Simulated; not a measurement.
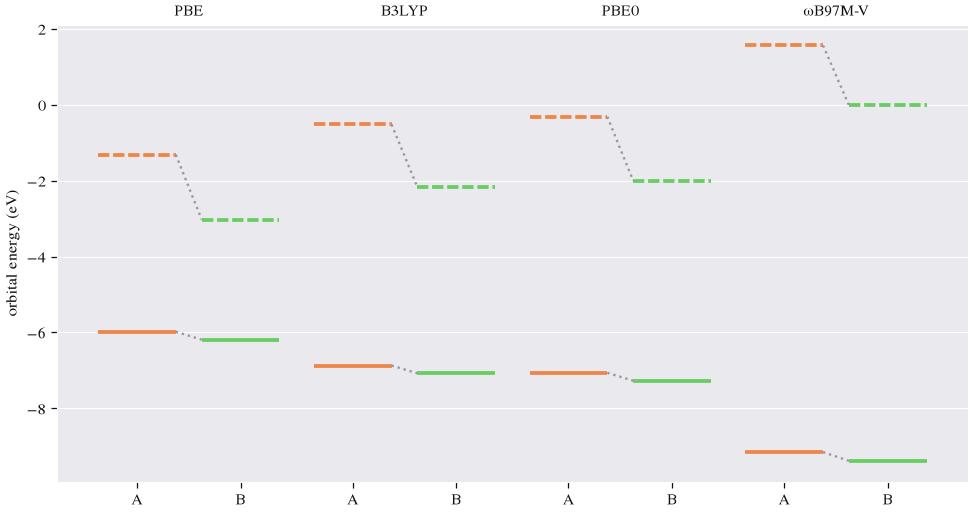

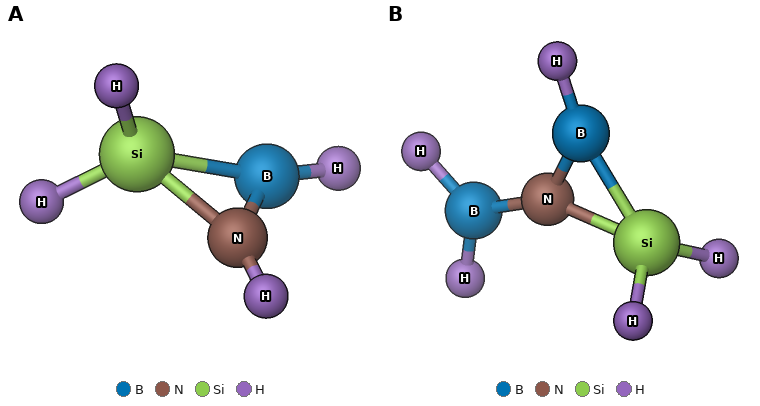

One change: A, BSiNH₄ (SMILES B1N[SiH2]1), becomes B, B₂SiNH₅ (SMILES BN1B[SiH2]1). H on N is replaced by BH₂. HOMO (solid) and LUMO (dashed) computed in def2-TZVPP at PBE0-D4/def2-TZVP geometries, both minima by their frequencies, gas phase. Empty levels above zero depend strongly on the basis.

**What does the change do to HOMO and LUMO?**

PBE: the HOMO falls by 0.21 eV, the LUMO falls by 1.71 eV, and the separation goes from 4.66 to 3.17 eV. B3LYP: the HOMO falls by 0.21 eV, the LUMO falls by 1.66 eV, and the separation goes from 6.35 to 4.90 eV. PBE0: the HOMO falls by 0.21 eV, the LUMO falls by 1.69 eV, and the separation goes from 6.75 to 5.27 eV. ωB97M-V: the HOMO falls by 0.23 eV, the LUMO falls by 1.58 eV, and the separation goes from 10.71 to 9.36 eV.

**Do the functionals agree on the effect?**

They agree on the direction for both levels; the HOMO shift lies between −0.23 and −0.21 eV and the LUMO shift between −1.71 and −1.58 eV, while the separations themselves differ by up to 6.2 eV between functionals.
